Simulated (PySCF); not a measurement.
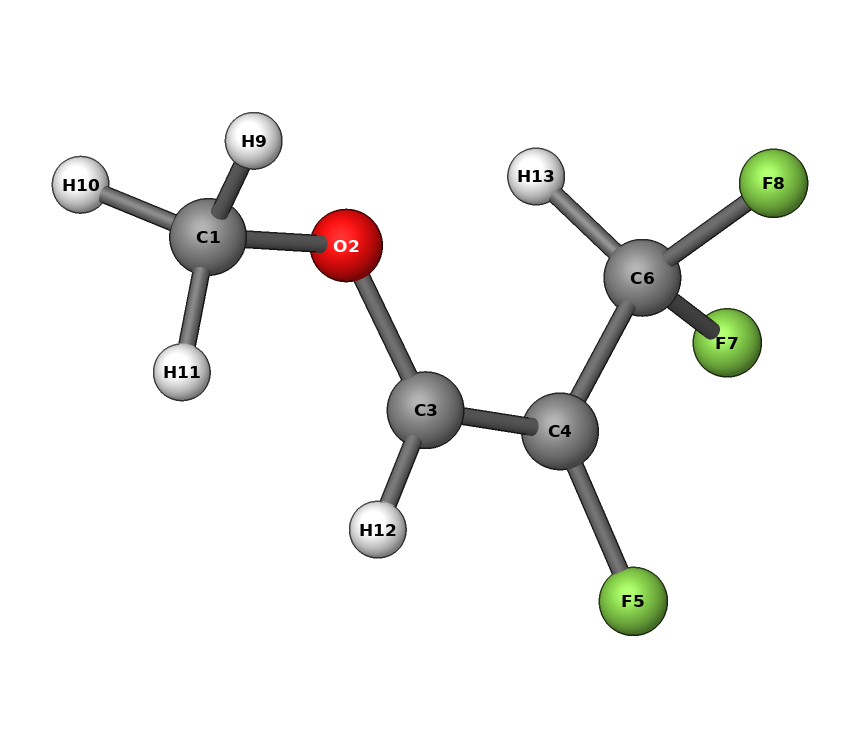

The questions are on isotropic NMR shieldings of the C atoms. Geometry: an image of a reaction path computed with GFN2-xTB, not a minimum. Properties computed with GIAO PBE0/pcSseg-1 NMR shielding, non-relativistic, gas phase (PySCF 2.14.0).

List the isotropic NMR shieldings of the C atoms.

```csv
atom,σ (ppm)
C1,120.8
C3,37.2
C4,35.1
C6,72.0
```

Timing: the PBE0/pcSseg-1 NMR shielding run behind this (13 atoms in its input) took 15 s (wall time) on one thread of Arm Neoverse V1, with a peak memory of 0.75 GiB. The host was shared, so the time is rough.
